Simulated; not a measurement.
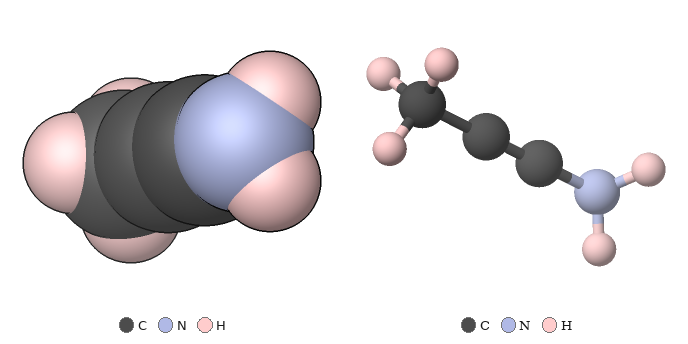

Two views of one molecule.

The computed structure is the end point of a PBE0-D4/def2-TZVP optimisation. No frequency run is at hand to confirm it as a minimum.

Describe the molecule.

The molecule is C₃H₅N. This geometry has Cs symmetry. Coordination, clear cases only: 2 C linear; 1 C tetrahedral.

Timing: the PBE0-D4/def2-TZVP run behind this (9 atoms in its input) took 19 s of wall time on 2 threads of Arm Neoverse V1. The host was shared, and the program was a development build.
